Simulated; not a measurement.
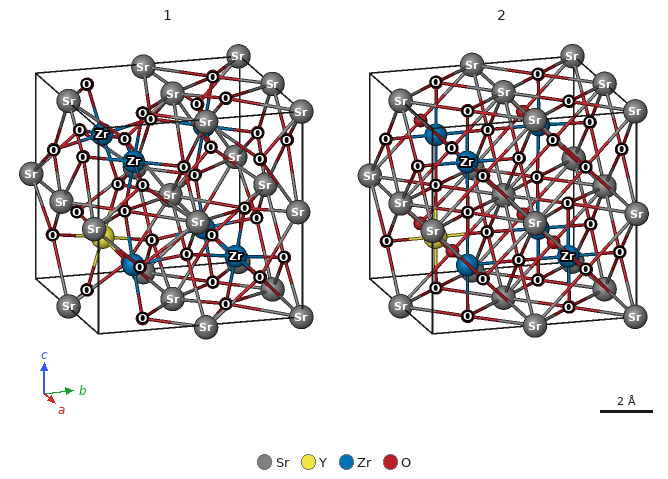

Two geometries of a defect cell of composition Sr8YZr6O24, drawn at one scale. One is the start of a relaxation, the other its converged end. The picture is a ball-and-stick view of the cell of the calculation, seen slightly off an axis.

These are results of an electronic-structure code, DFT, PBEsol, PAW, plane waves, not measurements. Set-up: plane-wave cutoff 420 eV; k-point mesh 1 × 1 × 1; mesh shifted by (0.25, 0.25, 0.25); collinear spin; atoms relaxed in a fixed cell; force threshold 0.03 eV/Å; at most 80 steps.

> Which geometry has the lower energy?

Structure 1 is the relaxed one. An O atom moves most: 0.64 Å roughly along [1 2 0]. By element the largest moves are O 0.64 Å, Sr 0.40 Å, Zr 0.06 Å, Y 0.05 Å. The cell stays as it was. Near-neighbour distances that change, for instance: O–Sr 2.945 → 3.836 Å, O–Sr 2.931 → 3.752 Å, O–Sr 2.939 → 3.734 Å, O–Sr 2.918 → 3.636 Å. Near contacts open, among them: O–Sr (2.95 → 3.84 Å). Among the angles between lasting bonds that change: Y–O–Zr 179.1° → 146.0°, Y–O–Zr 179.5° → 148.1°, Y–O–Zr 178.4° → 148.5°. After 18 geometry steps the energy has fallen by 4.182 eV per cell of the calculation. Largest force component: 4.3 eV/Å at the start, 0.017 eV/Å at the end. The program noted that the starting moments weren't kept.

Limits of the set-up: the periodic images lie only 8.3 Å apart, so the values are limited by the cell's size.

Timing: the PBEsol relaxation behind this (39 atoms in its input) took 32 s of wall time on one NVIDIA GB200 GPU, with 8 threads of Arm Neoverse V2. Command: `dft run in.yaml --threads 8 --pin off --max-ram 118750MiB --runs-dir r --events-out ev --progress --plain --backend cuda --devices 0, --max-vram 170GiB`. The host was shared, and the program was a development build.
